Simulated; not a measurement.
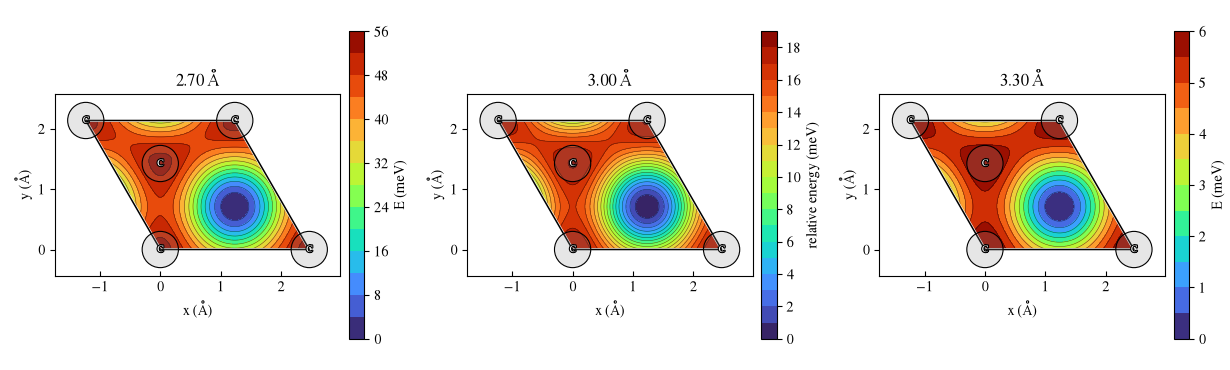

Three maps of one series, each from its own lowest grid point and on its own colour scale; the height changes from map to map. CO on a two-dimensional sheet of C of the honeycomb type (8 atoms of substrate and one adsorbate in a 2 × 2 cell). CO (O end down) is moved over the surface cell at a fixed height above a rigid substrate; the origin of the map has the adsorbate above C1. Places are given modulo a cell vector. The map is drawn in real space over the plane of the surface. The grid has 6 × 6 points. Places are given in fractions of the 1 × 1 surface cell. Energies: meV, counted from the lowest grid point. At a fixed height the lowest place need not be the adsorption site. All numbers below come from an electronic-structure code, DFT PBE+D3(BJ), scalar-relativistic, plane waves, PAW. Settings: cutoff 420 eV, k-mesh 6×6×1, gaussian smearing 0.1 eV, no spin polarisation.

Drawn: filled contours, labelled circles for the atoms of the top layer, the outline of one cell of the plane. Between grid points the surface is interpolated.

The span runs from the lowest to the highest grid point; passes are read from the interpolated surfaces.

| height | lowest grid point | span (meV) | easiest pass (meV) |
| --- | --- | --- | --- |
| 2.70 Å | a sixfold hollow | 53.3 | 47 |
| 3.00 Å | a sixfold hollow | 18.1 | 16 |
| 3.30 Å | a sixfold hollow | 6.0 | 5.3 |

One more map of the series was computed, for the height 3.20 Å. What do you expect for it?

Answer. A straight line of ln(span) against the height through the 3 maps has the slope −3.6 per Å (a decay length of 0.27 Å) and gives 8.67 meV at 3.20 Å. The computed span is 8.68 meV, above the fit by 0 %. The lowest grid point is a sixfold hollow, as for 2.70 Å, 3.00 Å and 3.30 Å. The easiest pass out of the lowest well is about 7.7 meV.

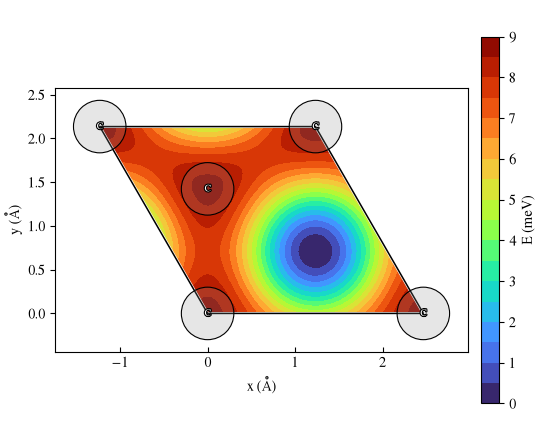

The map for 3.20 Å.

PAW datasets: the set soft_1.

Time and hardware: 4 timed runs behind this (inputs of 10 atoms) took 62 s to 1.7 min of wall time each, on one thread of Arm Neoverse V1 or Intel Xeon Platinum 8488C (Sapphire Rapids). Launch command: `dft run input.yaml --threads 1 --pin off --max-ram 3072MiB --backend cpu --events-out ev --progress --plain --runs-dir out`. The hosts were shared, so the times are rough. The program was a development build.
